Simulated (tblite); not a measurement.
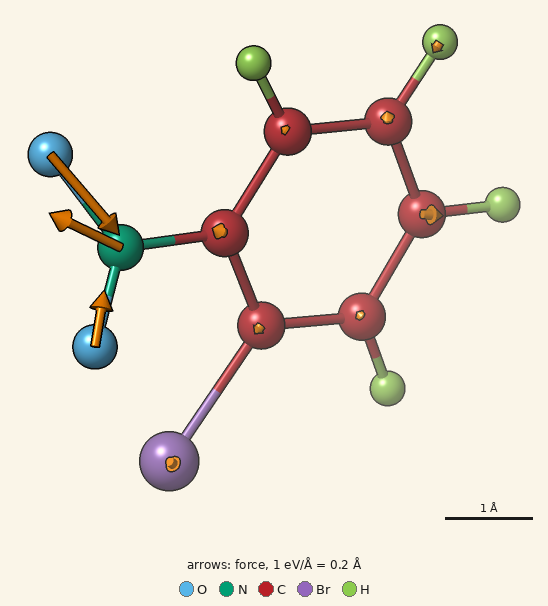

Starting geometry of C$_{6}$H$_{4}$BrNO$_{2}$ with the computed forces as orange arrows. A ball-and-stick model, seen at a tilt.

Theory: GFN2-xTB geometry optimisation, gas phase (tblite 0.8.0). 

> Is this structure relaxed? If not, where do the atoms go?

It isn't relaxed: the largest force vector, on an O atom, is 6.41 eV/Å. The final displacements follow the starting forces only in part (cosine between the two patterns 0.47). The energy falls by 0.996 eV in 46 geometry steps. An O atom moves most after the best rigid fit: 0.26 Å. By element the largest moves are O 0.26 Å, Br 0.20 Å, N 0.11 Å, H 0.09 Å, C 0.07 Å. Near-neighbour distances that change, for instance: Br–O 2.503 → 2.824 Å, N–O 1.378 → 1.212 Å, N–O 1.263 → 1.209 Å, C–N 1.418 → 1.445 Å. Among the angles between lasting bonds that change: N–C–C 117.0° → 122.9°, C–C–Br 118.3° → 123.0°, O–N–O 120.8° → 125.1°.
